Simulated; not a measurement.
CH₂OSe: several calculations on one system

### Relaxation

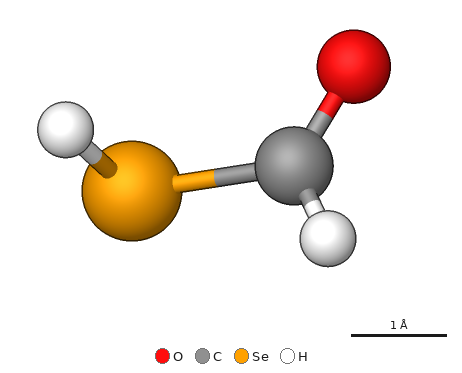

Starting structure of CH₂OSe. The picture is a ball-and-stick view, seen at a tilt.

The run was meant to prepare an end point of a later path (hydrogen shift) calculation, from a guessed geometry; whether the relaxed structure still is that end point isn't judged here.

All numbers below come from UKS PBE/def2-SVP.

The input:
```yaml
crystal:
  periodic: [false, false, false]
  atoms:
    - { symbol: O, position_ang: [-0.4592, -1.1659, 1.0039] }
    - { symbol: C, position_ang: [-0.3935, -0.4975, -0.0484] }
    - { symbol: Se, position_ang: [1.2414, 0.3637, -0.4816] }
    - { symbol: H, position_ang: [-1.1515, -0.4111, -0.7381] }
    - { symbol: H, position_ang: [0.8127, 1.6372, 0.2227] }
magnetization:
  spin_polarized: true
basis:
  gaussian: { orbitals: def2-SVP }
hamiltonian:
  xc: pbe
relax:
  f_tol: 0.02
  max_steps: 50
output:
  orbitals: {}
```

Launched with:
```bash
dft run input.yaml --threads 2 --pin off --max-ram 3072MiB --backend cpu --events-out ev --progress --plain --runs-dir out
```

> Predict the outcome.

The energy falls by 18.5 kcal/mol in 10 accepted moves (11 points after the start). Largest force component: 5.6 eV/Å at the start, 0.002 eV/Å at the end. The line search rejected the trial step at point 2 of the run, counted from 0. The largest move after the best rigid fit is that of H5, 0.80 Å. Largest moves by element: H 0.80 Å, Se 0.69 Å, O 0.60 Å, C 0.19 Å. Among the contacts that change: C2–H4 1.028 → 1.125 Å, C2–Se3 1.898 → 1.958 Å, O1–C2 1.248 → 1.203 Å, Se3–H5 1.517 → 1.486 Å. Bond angles that change, for instance: O1–C2–Se3 118.7° → 123.4°, Se3–C2–H4 116.3° → 112.1°. Among other motions, groups turn about C2–Se3 by about 90°. Cost: 16 s on 2 threads of Intel(R) Xeon(R) Platinum 8259CL CPU @ 2.50GHz (Skylake/Cascade Lake) (shared host), peak memory 0.17 GiB.

The structure at the end:

```xyz
5

O    -0.4767   -1.6336    0.6287
C    -0.3525   -0.5462    0.1298
Se    1.3099    0.4867    0.1970
H    -1.1661   -0.0027   -0.4264
H     0.7353    1.6222   -0.5705
```

The end point in the same view:

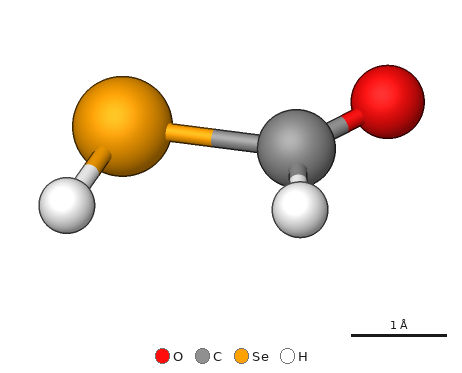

### Relaxation

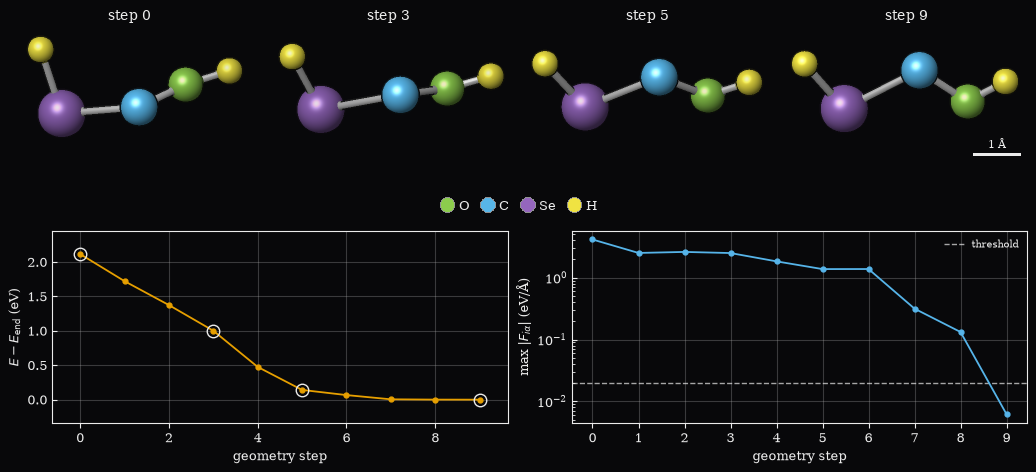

Frames of a relaxation of CH2OSe, marked on the history of the run. The picture is a ball-and-stick view, seen face on.

The run was meant to prepare an end point of a later path (hydrogen shift) calculation, from a guessed geometry; whether the relaxed structure still is that end point isn't judged here.

All numbers below come from UKS PBE/def2-SVP. Settings: collinear spin; force threshold 0.02 eV/Å; at most 50 steps.

What happens along the run?

Answer. Over 9 geometry steps the energy falls by 2.117 eV. Largest force component: 4.1 eV/Å at the start, 0.0062 eV/Å at the end. The C atom moves most after the best rigid fit: 0.84 Å. By element the largest moves are C 0.84 Å, H 0.47 Å, O 0.43 Å, Se 0.16 Å. Some distances before and after: C–O 1.248 → 1.331 Å, H–Se 1.517 → 1.483 Å, C–Se 1.898 → 1.924 Å, H–O 0.990 → 0.980 Å. Among the angles between lasting bonds that change: C–O–H 159.1° → 105.8°, O–C–Se 118.7° → 106.8°. Among other motions, groups turn about C–Se by about 90°. The run took 16 s on 2 threads of Intel(R) Xeon(R) Platinum 8259CL CPU @ 2.50GHz (Skylake/Cascade Lake), on a shared host, peak memory 0.18 GiB. From step 0 to 3: the C atom moves most (0.32 Å), energy −1.115 eV. From step 3 to 5: the C atom moves most (0.39 Å), energy −0.860 eV. From step 5 to 9: the C atom moves most (0.19 Å), energy −0.142 eV.

```tsv
step	E − E(0), eV	largest force component, eV/Å
0	0.0000	4.1471
1	-0.3940	2.5123
2	-0.7416	2.6104
3	-1.1148	2.5035
4	-1.6408	1.8362
5	-1.9751	1.3775
6	-2.0499	1.3802
7	-2.1114	0.3158
8	-2.1157	0.1324
9	-2.1166	0.0062
```

### Path

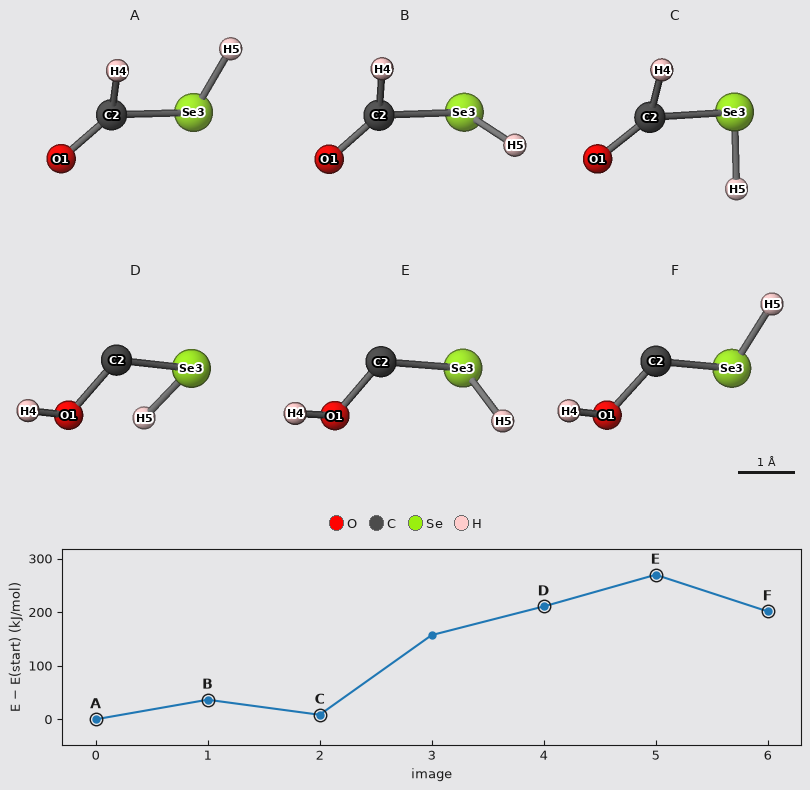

NEB run on CH2OSe. Images are numbered from 0 (start) to 6 (end). Frames A to F are images 0, 1, 2, 4, 5, 6. Style: ball-and-stick. Shown from a free direction.

These are results of an electronic-structure code, UKS PBE/def2-SVP, not measurements. Settings: 5 movable images; climbing image; force threshold 0.03 eV/Å; iteration limit 60; starting path through a guess of the saddle point.

> Read off the barrier and say what moves.

Forward barrier 269.8 kJ/mol, backward barrier 68.4 kJ/mol, with image 5 at the top; the reaction energy is +201.5 kJ/mol. The profile has 2 maxima (images 1, 5) with a dip at image 2 (+8.5 kJ/mol), so the process runs in steps. The path has more than one stage, and so few images may leave a stage unresolved. Breaking: C2–H4 (1.13 → 1.85 at the top → 1.85 Å). Forming: O1–H4 (2.06 → 0.99 at the top → 0.98 Å). The band converged in 21 iterations. The largest component of the band force went from 9.2 to 0.026 eV/Å. The climbing image converged on the top of the path. Its vibrational analysis gives one imaginary mode (507i cm⁻¹), as a transition state must have.

The run took 2.2 min on 2 threads of Intel(R) Xeon(R) Platinum 8259CL CPU @ 2.50GHz (Skylake/Cascade Lake) (shared host), peak memory 0.16 GiB.
